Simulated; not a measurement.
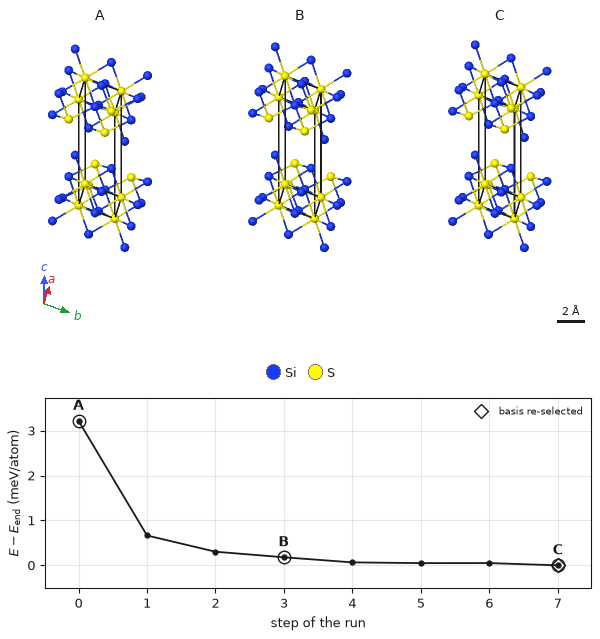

Frames of a relaxation of crystalline Si2S3 (built on the A-type sesquioxide_164 type), marked on the history of the run. The picture is a ball-and-stick view of the cell of the calculation, seen from a free direction.

Case: A-type sesquioxide type (P-3m1, No. 164).

The calculation used DFT PBE, scalar-relativistic, plane waves, PAW. (plane-wave cutoff 420 eV; k-point mesh 12 × 12 × 4; occupations gaussian; smearing width 0.1 eV; no spin polarisation; cell and atoms relaxed; force threshold 0.01 eV/Å; at most 80 steps)

Q: What happens along the run?

A: The largest moves relative to the cell, 0.038 Å, are those of S atoms. By element the largest moves are S 0.038 Å, Si 0.017 Å. The volume changes by +1.9 %, with a = b 3.466 → 3.435 Å (−0.9 %), c 9.066 → 9.411 Å (+3.8 %). Among the contacts that change: S–Si 2.487 → 2.496 Å. The space group stays P-3m1 (No. 164). Over 6 accepted moves (7 points after the start) the energy falls by 3.2 meV per atom. The largest force component goes from 0.091 to 0.00057 eV/Å. Pressure: 0.07 GPa at the start and 0.01 GPa at the end. At 1 point the geometry stayed and the basis and grid were re-selected for the new cell (energy shift of 0.1 meV per atom at most each time). Energy changes below include the shifts from bases selected anew. From step 0 to 3: volume +0.2 %, energy −3.0 meV per atom. From step 3 to 7: S atoms move most (0.05 Å), volume +1.7 %, energy −0.2 meV per atom.

```tsv
step	E − E(0), meV/atom	largest force component, eV/Å	pressure, GPa	volume, Å³/atom	note
0	0.00	0.0915	0.07	18.868	
1	-2.55	0.0864	0.09	18.576	
2	-2.92	0.0134	0.06	18.778	
3	-3.04	0.0373	-0.10	18.914	
4	-3.15	0.0117	-0.04	19.083	
5	-3.17	0.0004	0.01	19.199	
6	-3.17	0.0006	0.00	19.233	
7	-3.22	0.0006	0.01	19.233	same geometry, new basis
```

Limits of the set-up: without a dispersion correction the spacing of layers or molecules that only dispersion holds together is unreliable.

Run time: the PBE cell relaxation behind this (5 atoms in its input) took 66 s (wall time) on one thread of Intel Xeon Platinum 8175M (Skylake/Cascade Lake), with a peak memory of 0.48 GiB. Command: `dft run input.yaml --threads 1 --pin off --max-ram 2560MiB --backend cpu --events-out ev --progress --plain --runs-dir out`. The host was shared, so the time is rough. The program was a development build.
